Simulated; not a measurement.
## Au2S (model cell, started as antifluorite): the cell at rest

Task: relax Au2S (model cell, started as antifluorite) tightly.

Method: DFT PBE, scalar-relativistic, plane waves, PAW.

The structure was built from a prototype and need not be the compound's stable phase.

## Step 1: The starting structure

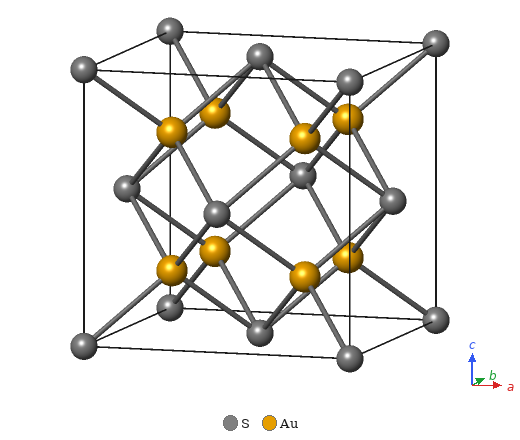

Start, viewed slightly off an axis; sulfur grey, gold orange. This picture shows the conventional cell, with its axes. Some periodic images of atoms are drawn too.

Coordinates:

```cif
data_structure
_symmetry_space_group_name_H-M 'Fm-3m'
_symmetry_Int_Tables_number 225
_cell_length_a 6.7398
_cell_length_b 6.7398
_cell_length_c 6.7398
_cell_angle_alpha 90.000
_cell_angle_beta 90.000
_cell_angle_gamma 90.000
_cell_volume 306.15
loop_
_atom_site_label
_atom_site_type_symbol
_atom_site_symmetry_multiplicity
_atom_site_Wyckoff_symbol
_atom_site_fract_x
_atom_site_fract_y
_atom_site_fract_z
_atom_site_occupancy
S1 S 4 a 0.00000 0.00000 0.00000 1
Au1 Au 8 c 0.25000 0.75000 0.75000 1
```

## Step 2: Probe on a coarse mesh

First a cheap look: the gap decides the mesh and the occupations, the pressure tells how far the cell has to move.

Contents of input.yaml:

```yaml
crystal:
  lattice:
    - [0.0, 3.36988, 3.36988]
    - [3.36988, 0.0, 3.36988]
    - [3.36988, 3.36988, 0.0]
  atoms:
    - { symbol: S, position: [0.0, 0.0, 0.0] }
    - { symbol: Au, position: [0.25, 0.25, 0.25] }
    - { symbol: Au, position: [0.75, 0.75, 0.75] }
kpoints:
  mp_grid: { grid: [6, 6, 6] }
hamiltonian:
  xc: pbe
scf:
  occupations: { method: gaussian, width: 0.1 }
output:
  forces: true
  stress: true
  eigenvalues: true
```

Launch:

```
> dft run input.yaml --threads 4 --pin off --max-ram 7168MiB --backend cpu --events-out ev --progress --plain --runs-dir out
```

Numbers of over 12 decimals in the logs are rounded to 6 here.

The program printed:

```text
Engine: dft, aarch64-unknown-linux-gnu
Pseudopotentials: kind: paw
Pseudopotential: S, paw, valence charge 6, recommended cutoff 420 eV (normal), S.paw
Pseudopotential: Au, paw, valence charge 19, recommended cutoff 420 eV (normal), Au.paw
Functional definition: PBE
  parameter kappa = 0.804
  parameter beta = 0.066725
  exchange = pbe_x(kappa = kappa, mu = beta*pi^2/3)
[...]
k-point 0: bands = [... 18 lower, 7.3010, 7.3010, 8.8939, 8.8939, 8.8939, 12.8629, 13.2025, 13.2025, ... 1 higher]
  k-point 1: bands = [... 18 lower, 7.1097, 7.1097, 8.7419, 8.7991, 8.7991, 11.2732, 13.6347, 13.6347, ... 1 higher]
  k-point 2: bands = [... 18 lower, 6.6725, 6.8493, 8.1439, 8.6758, 8.6758, 11.4116, 14.3447, 14.3447, ... 1 higher]
  k-point 15: bands = [... 18 lower, 6.7142, 6.8809, 7.4882, 7.5341, 10.7596, 11.6797, 12.2769, 14.2491, ... 1 higher]
[key lines of the parts left out:]
SCF converged after 6 iterations
Free energy (F): -27198.740082 eV
Fermi energy:    8.761728 eV
P = ⅓ Tr σ = -10.7726 GPa (-107.726 kbar)
```

Wall time 0.65 s (4 threads of Arm Neoverse V1, shared host); peak memory 0.34 GiB.

Numbers from this step:

* pressure: -10.77 GPa
* volume per atom: 25.51 Å³
* gap on the k-mesh: 0 eV

The coarse mesh shows no gap and a pressure of -10.8 GPa.

## Step 3: Rough relaxation

A rough relaxation comes first, because large forces or stress need no tight tolerances yet.

input.yaml: that of step 2 with these lines changed.

```diff
@@ -19 +19,6 @@
   eigenvalues: true
+relax:
+  adjacent_minimum: "off"
+  f_tol: 0.05
+  max_steps: 80
+  cell: { stress_tol: 0.5 }
```

The program printed:

```text
[...]
Crystal: 3 atoms, lattice volume = 76.537 Å³
Basis set: ecut = 420 eV, 1459 PW (Γ), exchange–correlation on 64×64×64 points (8 copies of the dense FFT grid, shifted against one another)
Bands: 27, of which v1, the nominal top of the filled ones, is band 22 counted from 1 (21 counted from 0)
Symmetry: 48 space group operations
[...]
k-points: 16 of 216
[...]
--- Relaxed structure (4 steps of the walk, 4 accepted, 1 SCFs on fresh bases) ---
  F+E_penalty+E_count = -27199.45820709 eV   max|allowed force component| = 1.095e-16 eV/Å   (the final SCF, on the basis selected at the relaxed cell)
  cell:  # Å, volume = 60.3785 Å³
    - [0, 3.113753, 3.113753]
    - [3.113753, 0, 3.113753]
    - [3.113753, 3.113753, 0]
  atoms:
    - { symbol: S, position: [0, 0, 0] }
    - { symbol: Au, position: [0.25, 0.25, 0.25] }
    - { symbol: Au, position: [0.75, 0.75, 0.75] }
[key lines of the parts left out:]
SCF converged after 5 iterations
Free energy (F): -27199.458207 eV
Fermi energy:    13.160225 eV
P = ⅓ Tr σ = -0.3716 GPa (-3.716 kbar)
```

The job ended after 3.2 s (4 threads; peak memory 0.36 GiB).

The steps of the relaxation:

| step | energy less that of the first step (eV) | largest force component (eV/Å) | pressure (GPa) | volume (Å³) |
| --- | --- | --- | --- | --- |
| 1 | 0.0000 | 0.0000 | -10.77 | 76.54 |
| 2 | -0.5981 | 0.0000 | -6.16 | 65.88 |
| 3 | -0.6449 | 0.0000 | 6.86 | 56.26 |
| 4 | -0.7209 | 0.0000 | -0.36 | 60.38 |
| 5* | -0.7181 | 0.0000 | -0.37 | 60.38 |

Relaxation steps marked * repeat the geometry before them on a plane-wave basis chosen anew for their cell, so energy and pressure can jump there.

Forces are held to the 48 operations that the run works with; a distortion that breaks them can't arise in this run.

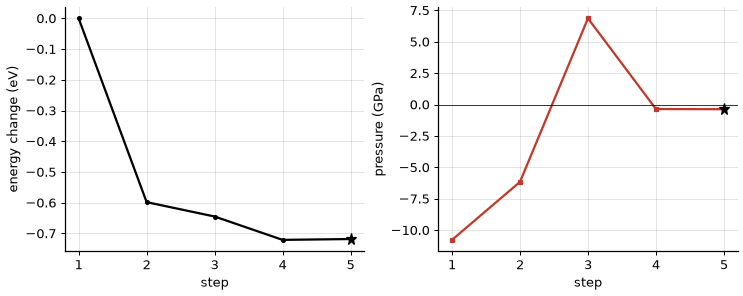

Energy and pressure along the relaxation. Stars mark steps on a basis chosen anew.

| conventional cell, symmetrised | before | after | change |
| --- | --- | --- | --- |
| a (Å) | 6.740 | 6.228 | -7.6 % |
| b (Å) | 6.740 | 6.228 | -7.6 % |
| c (Å) | 6.740 | 6.228 | -7.6 % |
| volume (Å³/atom) | 25.51 | 20.13 | -21.1 % |

Final coordinates:

```xyz
3
Lattice="0.0000 3.1138 3.1138 3.1138 0.0000 3.1138 3.1138 3.1138 0.0000" Properties=species:S:1:pos:R:3 pbc="T T T"
S     0.0000    0.0000    0.0000
Au    1.5569    1.5569    1.5569
Au    4.6706    4.6706    4.6706
```

Numbers from this step:

- pressure: -0.3716 GPa
- volume per atom: 20.13 Å³

In this step the volume went from 25.51 to 20.13 Å³/atom.

## Step 4: Bringing the structure to rest

Harmonic phonons are second derivatives at a point where the forces vanish, and they are wanted at zero stress, so atoms and cell are relaxed first.

Contents of input.yaml:

```yaml
crystal:
  lattice:
    - [0.0, 3.1137529369, 3.1137529369]
    - [3.1137529369, 0.0, 3.1137529369]
    - [3.1137529369, 3.1137529369, 0.0]
  atoms:
    - { symbol: S, position: [0.0, 0.0, 0.0] }
    - { symbol: Au, position: [0.25, 0.25, 0.25] }
    - { symbol: Au, position: [0.75, 0.75, 0.75] }
kpoints:
  mp_grid: { grid: [10, 10, 10] }
hamiltonian:
  xc: pbe
scf:
  occupations: { method: gaussian, width: 0.1 }
output:
  forces: true
  stress: true
  eigenvalues: true
  write_density: true
  write_potential: true
  elf: true
  volumetric_format: npy
relax:
  adjacent_minimum: "off"
  f_tol: 0.005
  max_steps: 80
  cell: { stress_tol: 0.05 }
```

The program printed:

```text
[...]
Crystal: 3 atoms, lattice volume = 60.379 Å³
Basis set: ecut = 420 eV, 1243 PW (Γ), exchange–correlation on 60×60×60 points (8 copies of the dense FFT grid, shifted against one another)
Bands: 27, of which v1, the nominal top of the filled ones, is band 22 counted from 1 (21 counted from 0)
[... 1 set-up line as in the run before ...]
[...]
k-points: 47 of 1000
[...]
SCF iter   1: F=—  HF=-27199.460700 eV  |F-HF|=—  |Δ(HF+E_count)|=         —  Δρ=2.77e-3  dr2=8.49e-3  ethr=1.77e-3  ⟨swp⟩=5.2  Hψ=5185  notcnv=0
[...]
SCF iter   6: F=-27199.459981 eV  HF=-27199.459981 eV  |F-HF|=2.11e-10  |Δ(HF+E_count)|=   1.01e-8  Δρ=8.38e-7  dr2=3.34e-10  ethr=1.23e-10  ⟨swp⟩=8.3  Hψ=8178  notcnv=0
SCF 1 converged in 6 iterations: F = -27199.459981 eV  dr2 = 3.34e-10
[...]
relax step   1: F+E_penalty+E_count = -27199.45998147 eV  Δ(F+E_penalty+E_count) = +0.000e0 eV  max|allowed force component| = 1.002e-17 eV/Å  Δτ_max = 0.0000 Å  P = -0.413 GPa  Ω = 60.379 Å³  (6 SCF iters, dr2 threshold 1.00e-7 eV, accepted)
Crystal: 3 atoms, lattice volume = 59.925 Å³
Basis set: ecut = 420 eV, 1211 PW (Γ), exchange–correlation on 60×60×60 points (8 copies of the dense FFT grid, shifted against one another)
[...]
SCF iter   1: F=—  HF=-27199.460434 eV  |F-HF|=—  |Δ(HF+E_count)|=         —  Δρ=4.79e-4  dr2=2.28e-4  ethr=2.26e-7  ⟨swp⟩=2.2  Hψ=5919  notcnv=0
eigensolver tolerance schedule calibrated: the retry pair's looser diagonalisation under-reported the residual by θ = 0.56 (0.14/decade); ethr = c·dr2/N_el runs at the constant in force after the calibration composes with the one it found (an armed cap, an earlier calibration), c = 5.4e-2
[...]
SCF iter   2: F=—  HF=-27199.460361 eV  |F-HF|=—  |Δ(HF+E_count)|=   7.25e-5  Δρ=2.68e-4  dr2=4.00e-5  ethr=2.26e-7  ⟨swp⟩=2.0  Hψ=2073  notcnv=0
[...]
SCF iter   5: F=-27199.460348 eV  HF=-27199.460348 eV  |F-HF|=4.27e-8  |Δ(HF+E_count)|=   3.55e-7  Δρ=8.35e-6  dr2=4.81e-8  ethr=3.69e-10  ⟨swp⟩=8.3  Hψ=7993  notcnv=0
SCF 2 converged in 5 iterations: F = -27199.460348 eV  dr2 = 4.81e-8
relax step   2: F+E_penalty+E_count = -27199.46034839 eV  Δ(F+E_penalty+E_count) = -3.669e-4 eV  max|allowed force component| = 1.920e-16 eV/Å  Δτ_max = 0.0000 Å  P = +0.231 GPa  Ω = 59.925 Å³  energy of the carried Pulay correction = +1.020e-4 eV  (5 SCF iters, dr2 threshold 3.00e-7 eV, accepted)
Crystal: 3 atoms, lattice volume = 60.087 Å³
[...]
SCF iter   5: F=-27199.460427 eV  HF=-27199.460427 eV  |F-HF|=7.80e-9  |Δ(HF+E_count)|=   5.62e-8  Δρ=3.61e-6  dr2=8.87e-9  ethr=2.42e-10  ⟨swp⟩=7.8  Hψ=7133  notcnv=0
SCF 3 converged in 5 iterations: F = -27199.460427 eV  dr2 = 8.87e-9
relax step   3: F+E_penalty+E_count = -27199.46042682 eV  Δ(F+E_penalty+E_count) = -7.843e-5 eV  max|allowed force component| = 1.041e-16 eV/Å  Δτ_max = 0.0000 Å  P = -0.002 GPa  Ω = 60.087 Å³  energy of the carried Pulay correction = +6.552e-5 eV  (5 SCF iters, dr2 threshold 1.33e-7 eV, accepted)
[...]
SCF iter   4: F=-27199.460356 eV  HF=-27199.460356 eV  |F-HF|=1.09e-11  |Δ(HF+E_count)|=  1.46e-11  Δρ=2.14e-7  dr2=1.01e-11  ethr=1.00e-12  ⟨swp⟩=4.4  Hψ=6210  notcnv=0
SCF 4 converged in 4 iterations: F = -27199.460356 eV  dr2 = 1.01e-11
relax step   4: F+E_penalty+E_count = -27199.46035603 eV  Δ(F+E_penalty+E_count) = +7.079e-5 eV  max|allowed force component| = 1.164e-16 eV/Å  Δτ_max = 0.0000 Å  P = -0.002 GPa  Ω = 60.087 Å³  stress off target by 1.83e-3 GPa  SCF on the basis re-selected at this cell (its energy is not comparable with the rows above)  (4 SCF iters)
[...]
SCF converged after 4 iterations
Free energy (F): -27199.460356 eV
[...]
Internal energy: -27199.454149 eV  (E = F + TS)
E sigma→0 (E₀):  -27199.457253 eV
Entropy (-TS):   -0.006207 eV (-2.069 meV/atom)
Fermi energy:    13.317458 eV
[...]
--- Stress (GPa, compression-positive) ---
       -0.001829       0.000000       0.000000
       -0.000000      -0.001829      -0.000000
        0.000000      -0.000000      -0.001829
  P = ⅓ Tr σ = -0.0018 GPa (-0.018 kbar)
--- Band table (eV; the first three rows and the last of 47) ---
  k-point 0: bands = [... 18 lower, 11.4648, 11.4648, 13.4621, 13.4621, 13.4621, 17.1844, 17.1844, 17.1844, ... 1 higher]
  k-point 1: bands = [... 18 lower, 11.3359, 11.3359, 13.3443, 13.4050, 13.4050, 16.3315, 17.4326, 17.4326, ... 1 higher]
  k-point 2: bands = [... 18 lower, 10.9987, 10.9987, 12.8318, 13.3001, 13.3001, 15.8316, 18.0150, 18.0150, ... 1 higher]
  k-point 46: bands = [... 18 lower, 10.3558, 10.4568, 11.6900, 11.7147, 15.9557, 16.7308, 17.0900, 18.5821, ... 1 higher]
--- Relaxed structure (3 steps of the walk, 3 accepted, 1 SCFs on fresh bases) ---
[...]
cell:  # Å, volume = 60.0871 Å³
    - [0, 3.108735, 3.108735]
    - [3.108735, 0, 3.108735]
    - [3.108735, 3.108735, 0]
  atoms:
    - { symbol: S, position: [0, 0, 0] }
    - { symbol: Au, position: [0.25, 0.25, 0.25] }
    - { symbol: Au, position: [0.75, 0.75, 0.75] }
```

Wall time 4.8 s (4 threads); peak memory 0.4 GiB; 17 s of CPU time.

The steps of the relaxation:

| step | energy less that of the first step (eV) | largest force component (eV/Å) | pressure (GPa) | volume (Å³) |
| --- | --- | --- | --- | --- |
| 1 | 0.0000 | 0.0000 | -0.41 | 60.38 |
| 2 | -0.0004 | 0.0000 | 0.23 | 59.93 |
| 3 | -0.0004 | 0.0000 | 0.00 | 60.09 |
| 4* | -0.0004 | 0.0000 | 0.00 | 60.09 |

Relaxation steps marked * repeat the geometry before them on a plane-wave basis chosen anew for their cell, so energy and pressure can jump there.

The run keeps the 48 symmetry operations that it works with, so distortions that break them were not tested.

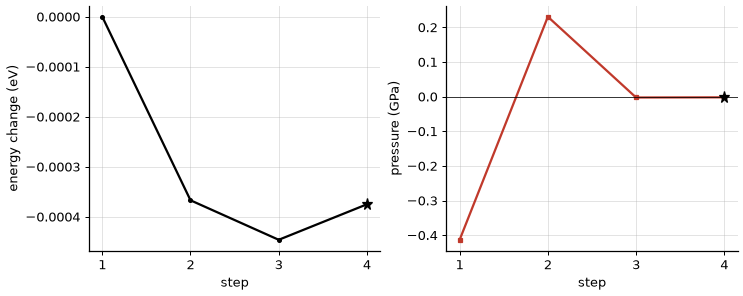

Energy and pressure along the relaxation. Stars mark steps on a basis chosen anew.

| conventional cell, symmetrised | before | after | change |
| --- | --- | --- | --- |
| a (Å) | 6.228 | 6.217 | -0.2 % |
| b (Å) | 6.228 | 6.217 | -0.2 % |
| c (Å) | 6.228 | 6.217 | -0.2 % |
| volume (Å³/atom) | 20.13 | 20.03 | -0.5 % |

The relaxed structure:

```
S Au
1.0
     0.00000    3.10873    3.10873
     3.10873    0.00000    3.10873
     3.10873    3.10873    0.00000
S Au
1 2
Direct
  0.00000 0.00000 0.00000
  0.25000 0.25000 0.25000
  0.75000 0.75000 0.75000
```

Numbers from this step:

```
pressure        : -0.001829 GPa
volume per atom : 20.03 Å³
```

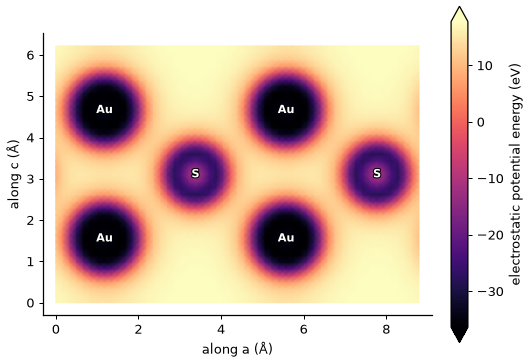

Electrostatic potential energy in the ac plane of a cell with a along [110], b along [-110] and c along [001] of the cube at fractional y = 0.000, with atoms of S and Au within 0.2 Å of it. With pseudopotentials it is smooth inside the atoms' cores, unlike the true potential. The map starts off the cell's origin, so that atoms lie inside it.

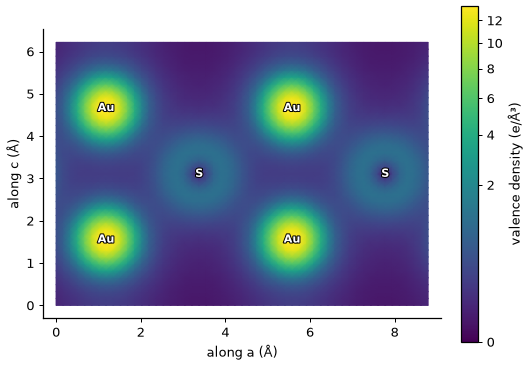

Valence density in the ac plane of a cell with a along [110], b along [-110] and c along [001] of the cube at fractional y = 0.000, with atoms of S and Au within 0.2 Å of it. It is the smooth field of the valence electrons, not physical close to the nuclei. The map starts off the cell's origin, so that atoms lie inside it. The colour scale is stretched toward low values.

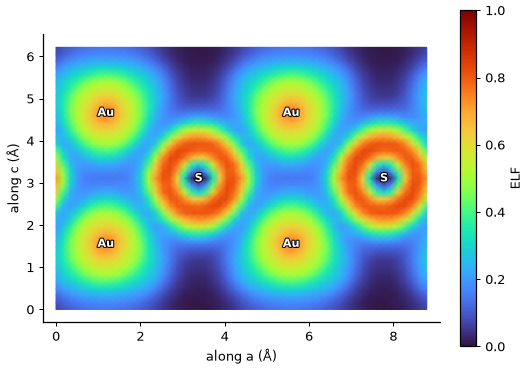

ELF in the ac plane of a cell with a along [110], b along [-110] and c along [001] of the cube at fractional y = 0.000, with atoms of S and Au within 0.2 Å of it. It is the smooth field of the valence electrons, not physical close to the nuclei. The map starts off the cell's origin, so that atoms lie inside it.

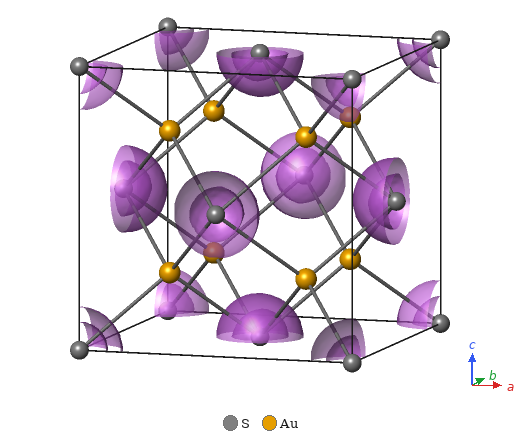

Surface of ELF = 0.75.

In this step the volume went from 20.13 to 20.03 Å³/atom.

## Step 5: Relaxing to small forces for the phonons

Phonons need a cell at rest on their own settings, so the relaxation is repeated with tight tolerances on forces and stress, using the mesh and the filling of the phonon run that follows.

Contents of input.yaml:

```yaml
crystal:
  lattice:
    - [0.0, 3.1087346522, 3.1087346522]
    - [3.1087346522, 0.0, 3.1087346522]
    - [3.1087346522, 3.1087346522, 0.0]
  atoms:
    - { symbol: S, position: [0.0, 0.0, 0.0] }
    - { symbol: Au, position: [0.25, 0.25, 0.25] }
    - { symbol: Au, position: [0.75, 0.75, 0.75] }
kpoints:
  mp_grid: { grid: [12, 12, 12] }
hamiltonian:
  xc: pbe
scf:
  occupations: { method: methfessel_paxton, width: 0.15 }
output:
  forces: true
  stress: true
  eigenvalues: true
relax:
  adjacent_minimum: "off"
  f_tol: 0.001
  max_steps: 60
  cell: { stress_tol: 0.01 }
```

The program printed:

```text
[...]
Crystal: 3 atoms, lattice volume = 60.087 Å³
Basis set: ecut = 420 eV, 1211 PW (Γ), exchange–correlation on 60×60×60 points (8 copies of the dense FFT grid, shifted against one another)
Bands: 27, of which v1, the nominal top of the filled ones, is band 22 counted from 1 (21 counted from 0)
[... 1 set-up line as in the run before ...]
[...]
k-points: 72 of 1728
[...]
k-point 71: bands = [... 18 lower, 10.2162, 10.3989, 11.7143, 11.7143, 16.3682, 16.3682, 17.5761, 18.0486, ... 1 higher]
--- Relaxed structure (2 steps of the walk, 2 accepted, 1 SCFs on fresh bases) ---
[...]
cell:  # Å, volume = 60.0723 Å³
    - [0, 3.108481, 3.108481]
    - [3.108481, 0, 3.108481]
    - [3.108481, 3.108481, 0]
  atoms:
    - { symbol: S, position: [0, 0, 0] }
    - { symbol: Au, position: [0.25, 0.25, 0.25] }
    - { symbol: Au, position: [0.75, 0.75, 0.75] }
[key lines of the parts left out:]
SCF converged after 8 iterations
Free energy (F): -27199.456200 eV
Fermi energy:    13.312241 eV
P = ⅓ Tr σ = 0.0073 GPa (0.073 kbar)
```

Run time: 4.8 s. Hardware: 4 threads; peak memory 0.42 GiB.

Little changed from the start: no atom moved by 0.005 Å and no cell edge by 0.1 %.

This step gave:

* pressure: 0.007319 GPa
* volume per atom: 20.02 Å³

The forces vanish by symmetry and the pressure is 0.007 GPa, within the tolerances set. The cell now holds 20.02 Å³/atom.

## Step 6: Results

```yaml
space_group_after_relaxation_within_0p01_a: Fm-3m
lattice_constant_a: 6.217 Å
lattice_constant_b: 6.217 Å
lattice_constant_c: 6.217 Å
volume_per_atom: 20.0 Å³
```

The forces vanish by symmetry and the pressure is 0.007 GPa, within the tolerances set. The cell now holds 20.02 Å³/atom. The relaxation keeps the symmetry of its start, so it says nothing on stability against lower symmetry. Spin-orbit coupling is left out, which can matter for the heavy elements here. The starting cell was built on a prototype and not taken from a measurement, so the phase need not exist.

[Logs are printed without paths, hosts, clocks, repeated set-up lines and the standing remarks that a program may print on its own settings, such as how far it seeks lower states.]

[Hosts, paths, dates, database ids (printed as entryN), source tags and the programs' standing remarks are cut or masked in the printed files.]
